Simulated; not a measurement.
# BN (model cell, started as rocksalt type): a soft mode frozen in, part 2 of 3

Aim: this structure of BN (model cell, started as rocksalt type) is to be tested for unstable modes, and one is followed downhill.

DFT PBEsol, scalar-relativistic, plane waves, PAW; PAW set soft_1.

So far, highest frequency on the path or at a solved wavevector (cm⁻¹): step 2 (phonons on a q mesh) 1093. Also lowest frequency on the path (cm⁻¹): step 2 -686.

The structure was built from a prototype and need not be the compound's stable phase.

## Step 5: Energy along the mode, all amplitudes (two of the runs are shown above)

An imaginary frequency means negative curvature, so the energy should fall and then rise again as anharmonic terms take over.

Numbers from this step:

```yaml
depth_at_the_lowest_point_sampled: 972.5 meV/atom
largest_atomic_shift_at_that_point: 0.6 Å
```

Table of energy from the parent by largest atomic shift:

| largest atomic shift (Å) | energy from the parent (meV/atom) |
| --- | --- |
| 0.000 | 0 |
| 0.040 | -13.0 |
| 0.080 | -49.6 |
| 0.140 | -134 |
| 0.220 | -265 |
| 0.320 | -427 |
| 0.450 | -650 |
| 0.600 | -973 |

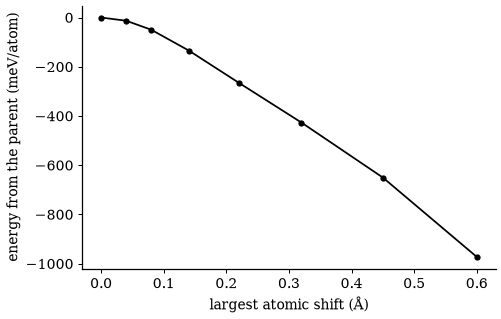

Energy from the parent against largest atomic shift.

Displacement at unit largest shift by atom:

| atom | x (Å) | y (Å) | z (Å) | size |
| --- | --- | --- | --- | --- |
| B1 | 0.577 | -0.577 | -0.577 | 0.999 |
| N2 | -0.446 | 0.446 | 0.446 | 0.772 |

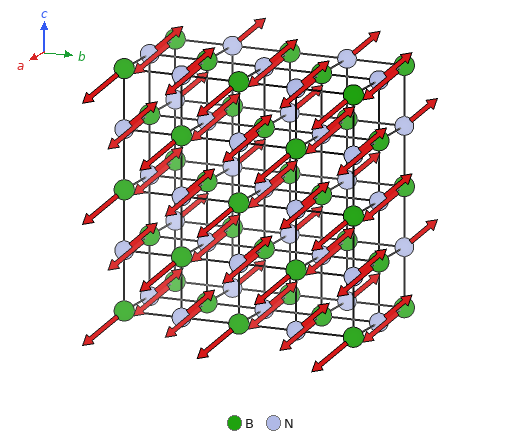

Displacement at unit largest shift as arrows, the longest 0.999 Å. 1×2×2 conventional cells are drawn. Some periodic images of atoms are drawn too.

The lowest of the steps tried is the last one, at 0.6 Å, 973 meV/atom below the parent; the bottom of the well need not coincide with a step.

## Step 6: Relaxing from the distorted cell

Starting from the lowest point found, all atoms and the cell are let go, so that strain and other modes of the same symmetry can join in.

Contents of input.yaml:

```yaml
crystal:
  lattice:
    - [0.0, 1.7411762025, 1.7411762025]
    - [1.7411762025, 0.0, 1.7411762025]
    - [1.7411762025, 1.7411762025, 0.0]
  atoms:
    - { symbol: B, position: [-0.2984277189, 0.0994759063, 0.0994759063] }
    - { symbol: "N", position: [0.7303136747, 0.4232287751, 0.4232287751] }
kpoints:
  mp_grid: { grid: [12, 12, 12] }
hamiltonian:
  xc: pbesol
  pseudopotentials: { kind: paw, paw: { folder: soft_1 }, xc_functional: pbe }
scf:
  occupations: { method: fixed }
output:
  forces: true
  stress: true
  eigenvalues: true
relax:
  adjacent_minimum: "off"
  f_tol: 0.002
  max_steps: 120
  cell: { stress_tol: 0.03 }
```

Command:

```bash
$ dft run input.yaml --threads 4 --pin off --max-ram 10240MiB --backend cpu --events-out ev --progress --plain --runs-dir out
```

Numbers of over 12 decimals in the logs are rounded to 6 here.

Output:

```text
[...]
Crystal: 2 atoms, lattice volume = 10.557 Å³
Basis set: ecut = 420 eV, 181 PW (Γ), exchange–correlation on 36×36×36 points (8 copies of the dense FFT grid, shifted against one another)
Bands: 8, of which v1, the nominal top of the filled ones, is band 4 counted from 1 (3 counted from 0)
Symmetry: 6 space group operations
[...]
k-points: 189 of 1728 (time reversal used)
[...]
SCF iter   1: F=—  HF=-533.482397 eV  |F-HF|=—  |Δ(HF+E_count)|=         —  Δρ=1.91e-1  dr2=2.94e0  ethr=3.10e-3  ⟨swp⟩=3.9  Hψ=8482  notcnv=0  defer=360
[...]
SCF iter   7: F=-532.418185 eV  HF=-532.418185 eV  |F-HF|=1.89e-10  |Δ(HF+E_count)|=   3.20e-9  Δρ=2.67e-6  dr2=3.72e-10  ethr=2.27e-10  ⟨swp⟩=2.0  Hψ=5277  notcnv=0
SCF 1 converged in 7 iterations: F = -532.418185 eV  dr2 = 3.72e-10
[...]
relax step   1: F+E_penalty+E_count = -532.41818535 eV  Δ(F+E_penalty+E_count) = +0.000e0 eV  max|allowed force component| = 1.666e0 eV/Å  Δτ_max = 0.0000 Å  P = +79.582 GPa  Ω = 10.557 Å³  (7 SCF iters, dr2 threshold 1.00e-7 eV, accepted)
Crystal: 2 atoms, lattice volume = 11.306 Å³
Basis set: ecut = 420 eV, 211 PW (Γ), exchange–correlation on 36×36×36 points (8 copies of the dense FFT grid, shifted against one another)
[...]
iter 1 solved again at ethr=5.16e-4 eV; its pass at ethr=3.10e-3 eV (dr2=4.13e-2 eV) is discarded
[...]
SCF iter   6: F=-532.980815 eV  HF=-532.980815 eV  |F-HF|=4.82e-10  |Δ(HF+E_count)|=   5.81e-8  Δρ=5.26e-6  dr2=8.04e-10  ethr=7.12e-10  ⟨swp⟩=2.0  Hψ=5029  notcnv=0
SCF 2 converged in 6 iterations: F = -532.980815 eV  dr2 = 8.04e-10
[...]
relax step   2: F+E_penalty+E_count = -532.98081489 eV  Δ(F+E_penalty+E_count) = -5.626e-1 eV  max|allowed force component| = 1.332e0 eV/Å  Δτ_max = 0.0388 Å  P = +43.975 GPa  Ω = 11.306 Å³  energy of the carried Pulay correction = -2.608e-3 eV  (6 SCF iters, dr2 threshold 2.00e-7 eV, accepted)
Crystal: 2 atoms, lattice volume = 12.125 Å³
Basis set: ecut = 420 eV, 247 PW (Γ), exchange–correlation on 36×36×36 points (8 copies of the dense FFT grid, shifted against one another)
[...]
SCF iter   6: F=-533.423505 eV  HF=-533.423505 eV  |F-HF|=1.52e-9  |Δ(HF+E_count)|=   1.59e-7  Δρ=8.04e-6  dr2=2.12e-9  ethr=2.09e-9  ⟨swp⟩=2.4  Hψ=5759  notcnv=0
SCF 3 converged in 6 iterations: F = -533.423505 eV  dr2 = 2.12e-9
[...]
relax step   3: F+E_penalty+E_count = -533.42350505 eV  Δ(F+E_penalty+E_count) = -4.427e-1 eV  max|allowed force component| = 9.542e-1 eV/Å  Δτ_max = 0.0688 Å  P = +6.749 GPa  Ω = 12.125 Å³  energy of the carried Pulay correction = -5.270e-3 eV  (6 SCF iters, dr2 threshold 2.00e-7 eV, accepted)
[... from here on, the SCF cycles and remarks between the steps are left out ...]
relax step   4: F+E_penalty+E_count = -533.77870057 eV  Δ(F+E_penalty+E_count) = -3.552e-1 eV  max|allowed force component| = 2.630e-1 eV/Å  Δτ_max = 0.1250 Å  P = -5.001 GPa  Ω = 11.836 Å³  energy of the carried Pulay correction = -4.353e-3 eV  (6 SCF iters, dr2 threshold 2.00e-7 eV, accepted)
relax step   5: F+E_penalty+E_count = -533.82651565 eV  Δ(F+E_penalty+E_count) = -4.782e-2 eV  max|allowed force component| = 1.903e-2 eV/Å  Δτ_max = 0.0108 Å  P = +1.862 GPa  Ω = 11.628 Å³  energy of the carried Pulay correction = -3.678e-3 eV  (6 SCF iters, dr2 threshold 2.00e-7 eV, accepted)
relax step   6: F+E_penalty+E_count = -533.83239670 eV  Δ(F+E_penalty+E_count) = -5.881e-3 eV  max|allowed force component| = 6.728e-4 eV/Å  Δτ_max = 0.0005 Å  P = +0.259 GPa  Ω = 11.671 Å³  energy of the carried Pulay correction = -3.818e-3 eV  (5 SCF iters, dr2 threshold 2.00e-7 eV, accepted)
relax step   7: F+E_penalty+E_count = -533.83237873 eV  Δ(F+E_penalty+E_count) = +1.798e-5 eV  max|allowed force component| = 3.291e-6 eV/Å  Δτ_max = 0.0000 Å  P = -0.003 GPa  Ω = 11.678 Å³  energy of the carried Pulay correction = -3.843e-3 eV  (3 SCF iters, dr2 threshold 2.00e-7 eV, accepted)
relax step   8: F+E_penalty+E_count = -533.84003732 eV  Δ(F+E_penalty+E_count) = -7.659e-3 eV  max|allowed force component| = 3.760e-6 eV/Å  Δτ_max = 0.0000 Å  P = +1.158 GPa  Ω = 11.678 Å³  stress off target by 1.16e0 GPa  SCF on the basis re-selected at this cell (its energy is not comparable with the rows above)  (6 SCF iters)
relax step   9: F+E_penalty+E_count = -533.84002761 eV  Δ(F+E_penalty+E_count) = +9.718e-6 eV  max|allowed force component| = 9.617e-7 eV/Å  Δτ_max = 0.0000 Å  P = +0.027 GPa  Ω = 11.712 Å³  energy of the carried Pulay correction = -1.349e-4 eV  (4 SCF iters, dr2 threshold 2.00e-7 eV, accepted)
relax step  10: F+E_penalty+E_count = -533.84022362 eV  Δ(F+E_penalty+E_count) = -1.960e-4 eV  max|allowed force component| = 9.683e-7 eV/Å  Δτ_max = 0.0000 Å  P = +0.039 GPa  Ω = 11.712 Å³  stress off target by 3.92e-2 GPa  SCF on the basis re-selected at this cell (its energy is not comparable with the rows above)  (5 SCF iters)
relax step  11: F+E_penalty+E_count = -533.84021917 eV  Δ(F+E_penalty+E_count) = +4.451e-6 eV  max|allowed force component| = 2.017e-6 eV/Å  Δτ_max = 0.0000 Å  P = +0.000 GPa  Ω = 11.714 Å³  energy of the carried Pulay correction = -4.596e-6 eV  (3 SCF iters, dr2 threshold 3.84e-9 eV, accepted)
[...]
SCF iter   4: F=-533.840219 eV  HF=-533.840219 eV  |F-HF|=0.00e0  |Δ(HF+E_count)|=  2.05e-12  Δρ=9.58e-8  dr2=3.86e-13  ethr=1.00e-12  ⟨swp⟩=7.3  Hψ=7615  notcnv=0
SCF 12 converged in 4 iterations: F = -533.840219 eV  dr2 = 3.86e-13
relax step  12: F+E_penalty+E_count = -533.84021917 eV  Δ(F+E_penalty+E_count) = -1.652e-10 eV  max|allowed force component| = 2.040e-6 eV/Å  Δτ_max = 0.0000 Å  P = +0.000 GPa  Ω = 11.714 Å³  stress off target by 2.61e-4 GPa  SCF on the basis re-selected at this cell (its energy is not comparable with the rows above)  (4 SCF iters)
[...]
SCF converged after 4 iterations
Free energy (F): -533.840219 eV
[...]
Internal energy: -533.840219 eV  (E = F + TS)
E sigma→0 (E₀):  -533.840219 eV
Fermi energy:    11.256763 eV
[...]
--- Stress (GPa, compression-positive) ---
        0.000260       0.000001       0.000001
        0.000001       0.000260      -0.000001
        0.000001      -0.000001       0.000260
  P = ⅓ Tr σ = 0.0003 GPa (0.003 kbar)
--- Band table (eV; the first three rows and the last of 189) ---
[...]
--- Relaxed structure (9 steps of the walk, 9 accepted, 3 SCFs on fresh bases) ---
  F+E_penalty+E_count = -533.84021917 eV   max|allowed force component| = 2.040e-6 eV/Å   (the final SCF, on the basis selected at the relaxed cell)
  cell:  # Å, volume = 11.7135 Å³
    - [-1.582583648366147e-8, 1.802544, 1.802544]
    - [1.802544, -1.1236262622242718e-17, 1.802544]
    - [1.802544, 1.802544, -1.9828556567384215e-17]
  atoms:
    - { symbol: B, position: [-0.409057, 0.136352, 0.136352] }
    - { symbol: N, position: [0.840943, 0.386352, 0.386352] }
```

Elapsed: 6 s, on 4 threads of Intel Xeon Platinum 8375C at 2.90GHz (Ice Lake), shared host; peak memory 0.34 GiB; 21 s of CPU time.

Relaxation path:

| step | energy less that of the first step (eV) | largest force component (eV/Å) | pressure (GPa) | volume (Å³) |
| --- | --- | --- | --- | --- |
| 1 | 0.0000 | 1.6659 | 79.58 | 10.56 |
| 2 | -0.5626 | 1.3324 | 43.98 | 11.31 |
| 3 | -1.0053 | 0.9542 | 6.75 | 12.13 |
| 4 | -1.3605 | 0.2630 | -5.00 | 11.84 |
| 5 | -1.4083 | 0.0190 | 1.86 | 11.63 |
| 6 | -1.4142 | 0.0007 | 0.26 | 11.67 |
| 7 | -1.4142 | 0.0000 | 0.00 | 11.68 |
| 8* | -1.4219 | 0.0000 | 1.16 | 11.68 |
| 9 | -1.4218 | 0.0000 | 0.03 | 11.71 |
| 10* | -1.4220 | 0.0000 | 0.04 | 11.71 |
| 11 | -1.4220 | 0.0000 | 0.00 | 11.71 |
| 12* | -1.4220 | 0.0000 | 0.00 | 11.71 |

Relaxation steps marked * repeat the geometry before them on a plane-wave basis chosen anew for their cell, so energy and pressure can jump there.

Forces are held to the 6 operations that the run works with; a distortion that breaks them can't arise in this run.

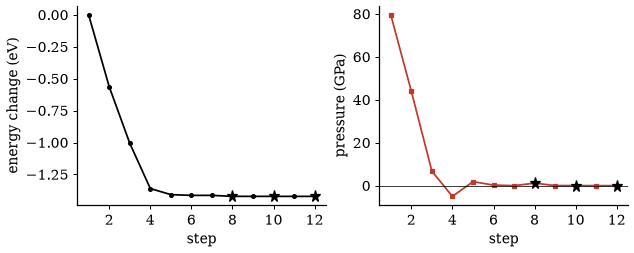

Energy and pressure along the relaxation. Stars mark steps on a basis chosen anew.

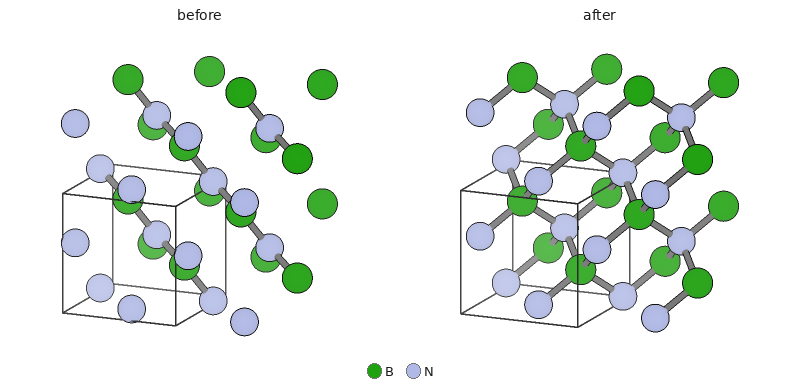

The structure before and after the relaxation, drawn at the same scale. Bonds to atoms that aren't drawn are left out.

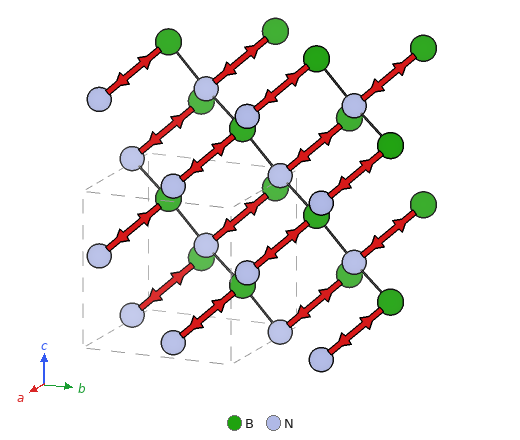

Displacements in the relaxation, exaggerated, measured against the changing cell; the longest in the cell stands for 0.23 Å. Bonds to atoms that aren't drawn are left out. 1×2×2 conventional cells are drawn.

| cell as run | before | after | change |
| --- | --- | --- | --- |
| a (Å) | 2.462 | 2.549 | +3.5 % |
| b (Å) | 2.462 | 2.549 | +3.5 % |
| c (Å) | 2.462 | 2.549 | +3.5 % |
| volume (Å³/atom) | 5.28 | 5.86 | +11.0 % |

The atoms that moved most (Å, as changes of fractional coordinates times the final cell):

| atom | dx | dy | dz | length |
| --- | --- | --- | --- | --- |
| B1 | 0.133 | -0.133 | -0.133 | 0.230 |
| N2 | -0.133 | 0.133 | 0.133 | 0.230 |

Final coordinates:

```
B N
1.0
     0.00000    1.80254    1.80254
     1.80254    0.00000    1.80254
     1.80254    1.80254    0.00000
B N
1 1
Direct
  0.59094 0.13635 0.13635
  0.84094 0.38635 0.38635
```

Numbers from this step:

```yaml
pressure: 2.60e-4 GPa
gap_on_the_k_mesh: 4.293 eV
volume_per_atom: 5.857 Å³
```

The distorted start has space group R3m; the relaxation ends in F-43m.

## Step 7: The new phase in its own primitive cell

The relaxed structure is symmetrised, reduced to its primitive cell and relaxed tightly, as its phonons need.

input.yaml, the sections that differ from step 6:

```yaml
crystal:
  lattice:
    - [0.0, 1.8025441211, 1.8025441211]
    - [1.8025441211, 0.0, 1.8025441211]
    - [1.8025441211, 1.8025441211, 0.0]
  atoms:
    - { symbol: B, position: [0.5, 0.5, 0.5] }
    - { symbol: "N", position: [0.25, 0.25, 0.25] }
kpoints:
  mp_grid: { grid: [10, 10, 10] }
relax:
  adjacent_minimum: "off"
  f_tol: 0.001
  max_steps: 60
  cell: { stress_tol: 0.01 }
# hamiltonian, scf, output: as in step 6
```

Output:

```text
[...]
Crystal: 2 atoms, lattice volume = 11.714 Å³
Basis set: ecut = 420 eV, 259 PW (Γ), exchange–correlation on 36×36×36 points (8 copies of the dense FFT grid, shifted against one another)
Bands: 8, of which v1, the nominal top of the filled ones, is band 4 counted from 1 (3 counted from 0)
Symmetry: 24 space group operations
[...]
k-points: 47 of 1000 (time reversal used)
[...]
--- Band table (eV; the first three rows and the last of 47) ---
[...]
--- Relaxed structure (1 steps of the walk, 1 accepted, 1 SCFs on fresh bases) ---
[...]
cell:  # Å, volume = 11.7135 Å³
    - [0.0, 1.8025441211, 1.8025441211]
    - [1.8025441211, 0.0, 1.8025441211]
    - [1.8025441211, 1.8025441211, 0.0]
  atoms:
    - { symbol: B, position: [0.500000, 0.500000, 0.500000] }
    - { symbol: N, position: [0.250000, 0.250000, 0.250000] }
[key lines of the parts left out:]
SCF converged after 4 iterations
Free energy (F): -533.840221 eV
Fermi energy:    11.256793 eV
P = ⅓ Tr σ = 0.0023 GPa (0.023 kbar)
```

It took 0.47 s on 4 threads; peak memory 0.33 GiB; 1.3 s of CPU time.

Little changed from the start: no atom moved by 0.005 Å and no cell edge by 0.1 %.

This step gave:

* pressure: 0.002288 GPa
* direct gap on mesh: 8.804 eV

The forces vanish by symmetry and the pressure is 0.002 GPa, within the tolerances set. The cell now holds 5.86 Å³/atom.

[end of part 2 of 3]

[Logs are printed without paths, hosts, clocks, repeated set-up lines and the standing remarks that a program may print on its own settings, such as how far it seeks lower states.]

[Hosts, paths, dates, database ids (printed as entryN), source tags and the programs' standing remarks are cut or masked in the printed files.]
